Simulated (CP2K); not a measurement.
# CBrClF2 (SMILES FC(F)(Cl)Br): GFN2-xTB

What is the energy change on altering one bond length of CBrClF2 at GFN2-xTB? 

The results are computed with CP2K 2026.2.

9 further runs of the same task are left out: 6 that didn't finish, 3 set aside as unsound or not needed.

### 1 The molecule

CBrClF2 has 5 atoms, charge 0, and is taken as a singlet. As SMILES, `FC(F)(Cl)Br`. Geometry: relaxed at PBE0-D4/def2-TZVP.

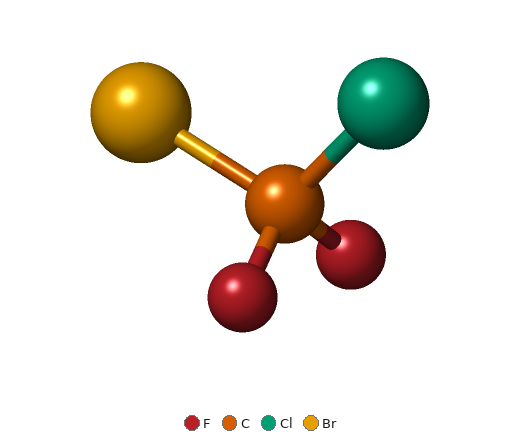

Viewed from a chosen angle; fluorine red, carbon orange, chlorine teal, bromine amber.

### 2 A single-point energy at GFN2-xTB

molecule.xyz reads:

```xyz
5

F     -1.109500     0.024800     0.813100
C     -0.019800    -0.087100     0.067100
F      0.823600    -0.897500     0.690400
Cl    -0.444800    -0.770600    -1.492300
Br     0.800400     1.656800    -0.119700
```

calc.inp reads:

```
&GLOBAL
  PROJECT_NAME calc
  RUN_TYPE ENERGY
  PRINT_LEVEL MEDIUM
&END GLOBAL

&FORCE_EVAL
  METHOD Quickstep
  &DFT
    CHARGE 0
    MULTIPLICITY 1
    &QS
      METHOD XTB
      EPS_DEFAULT 1.0E-10
      &XTB
        GFN_TYPE TBLITE
        &TBLITE
          METHOD GFN2
        &END TBLITE
        CHECK_ATOMIC_CHARGES F
      &END XTB
    &END QS
    &POISSON
      PERIODIC NONE
      POISSON_SOLVER ANALYTIC
    &END POISSON
    &SCF
      SCF_GUESS ATOMIC
      EPS_SCF 1.0E-06
      MAX_SCF 150
      ADDED_MOS 8
      &DIAGONALIZATION
        ALGORITHM STANDARD
      &END DIAGONALIZATION
      &MIXING
        METHOD DIRECT_P_MIXING
        ALPHA 0.4
      &END MIXING
      &SMEAR ON
        METHOD FERMI_DIRAC
        ELECTRONIC_TEMPERATURE [K] 300
      &END SMEAR
    &END SCF
    &PRINT
      &MOMENTS
        PERIODIC F
        REFERENCE COM
        MAX_MOMENT 1
      &END MOMENTS
      &MO ON
        ENERGIES T
        OCCUPATION_NUMBERS T
        NDIGITS 6
        &EACH
          QS_SCF 0
        &END EACH
        ADD_LAST NUMERIC
      &END MO
      &HIRSHFELD OFF
      &END HIRSHFELD
    &END PRINT
  &END DFT
  &SUBSYS
    &CELL
      ABC [angstrom] 9.9 10.6 10.3
      PERIODIC NONE
    &END CELL
    &TOPOLOGY
      COORD_FILE_NAME molecule.xyz
      COORD_FILE_FORMAT XYZ
      &CENTER_COORDINATES
      &END CENTER_COORDINATES
    &END TOPOLOGY
  &END SUBSYS
&END FORCE_EVAL
```

The run is started by

```console
$ OMP_NUM_THREADS=1 cp2k.psmp calc.inp > calc.out
```

Log:

```text
CP2K| version string:                                       CP2K version 2026.2
[...]
 GLOBAL| Method name                                                        CP2K
[...]
 GLOBAL| Run type                                                         ENERGY
[...]
                             - Atoms:                                          5
[...]
                             - Spherical basis functions:                     30
[...]
 Number of electrons:                                                         32
[...]
  *** SCF run converged in    17 steps ***
[...]
  Fermi energy:                                                -0.32535695318139
[...]
 TB_DIPOLE| Moment [Debye]          0.17762578       0.41981298      -0.35396395
 TB_DIPOLE| Derivative [a.u.]       0.00000000       0.00000000       0.00000000
[...]
 ENERGY| Total FORCE_EVAL ( QS ) energy [hartree]            -20.218909910435887
[...]
```

It took 0.28 s on 1 thread of Arm Neoverse V1, shared host.

### 3 The distorted shape

Edit molecule.xyz of step 2 so:

```diff
@@ -2,3 +2,3 @@
 
-F     -1.109500     0.024800     0.813100
+F     -1.436393     0.058368     1.036888
 C     -0.019800    -0.087100     0.067100
```

calc.inp reads:

```
&force_eval
   method QUICKSTEP
   &dft
      charge 0
      multiplicity 1
      &qs
         method XTB
         eps_default 1.0E-10
         &xtb
            gfn_type TBLITE
            &tblite
               method GFN2
            &end tblite
            check_atomic_charges F
         &end xtb
      &end qs
      &poisson
         periodic NONE
         poisson_solver ANALYTIC
      &end poisson
      &scf
         scf_guess ATOMIC
         eps_scf 1.0E-06
         max_scf 150
         added_mos 8
         &diagonalization
            algorithm STANDARD
         &end diagonalization
         &mixing
            method DIRECT_P_MIXING
            alpha 0.4
         &end mixing
         &smear ON
            method FERMI_DIRAC
            electronic_temperature [K] 300
         &end smear
      &end scf
      &print
         &moments
            periodic F
            reference COM
            max_moment 1
         &end moments
         &mo ON
            energies T
            occupation_numbers T
            ndigits 6
            &each
               qs_scf 0
            &end each
            add_last NUMERIC
         &end mo
         &hirshfeld OFF
         &end hirshfeld
      &end print
   &end dft
   &subsys
      &cell
         abc [angstrom] 10.3 10.6 10.5
         periodic NONE
      &end cell
      &topology
         coord_file_name molecule.xyz
         coord_file_format XYZ
         &center_coordinates
         &end center_coordinates
      &end topology
   &end subsys
&end force_eval

&global
   project_name calc
   run_type ENERGY
   print_level MEDIUM
&end global
```

The run is started by

```console
$ OMP_NUM_THREADS=1 cp2k.psmp -i calc.inp > calc.out 2>&1
```

Log:

```text
CP2K| version string:                                       CP2K version 2026.2
[...]
 GLOBAL| Method name                                                        CP2K
[...]
 GLOBAL| Run type                                                         ENERGY
[...]
                             - Atoms:                                          5
[...]
                             - Spherical basis functions:                     30
[...]
 Number of electrons:                                                         32
[...]
  *** SCF run converged in    19 steps ***
[...]
  Fermi energy:                                                -0.37377366907467
[...]
 TB_DIPOLE| Moment [Debye]          1.44345253       0.37414320      -1.48019171
 TB_DIPOLE| Derivative [a.u.]       0.00000000       0.00000000       0.00000000
[...]
 ENERGY| Total FORCE_EVAL ( QS ) energy [hartree]            -20.177410791688917
[...]
```

It took 0.28 s on 1 thread of Arm Neoverse V1, shared host.

### 4 Summary of results

At GFN2-xTB:

```
                                                         quantity         value
                                        first shape: total energy  -20.21891 Eh
           first shape: dipole moment (from atomic charges alone)        0.58 D
                                         first shape: HOMO energy     -12.74 eV
                                         first shape: LUMO energy      -7.98 eV
                                       first shape: HOMO–LUMO gap       4.76 eV
                                    distorted shape: total energy  -20.17741 Eh
       distorted shape: dipole moment (from atomic charges alone)        2.10 D
                                     distorted shape: HOMO energy     -13.00 eV
                                     distorted shape: LUMO energy      -9.29 eV
                                   distorted shape: HOMO–LUMO gap       3.71 eV
energy change with the F1–C2 bond stretched from 1.325 to 1.723 Å      1.129 eV
```

**Reading.** With the F1–C2 bond stretched from 1.325 to 1.723 Å the energy rises by 1.13 eV (109 kJ/mol). The first shape isn't relaxed at this level, so the change isn't measured from a minimum. The dipole (first shape) comes from point charges on the atoms alone, without atomic dipoles, so it is partial. The dipole (distorted shape) comes from point charges on the atoms alone, without atomic dipoles, so it is partial.
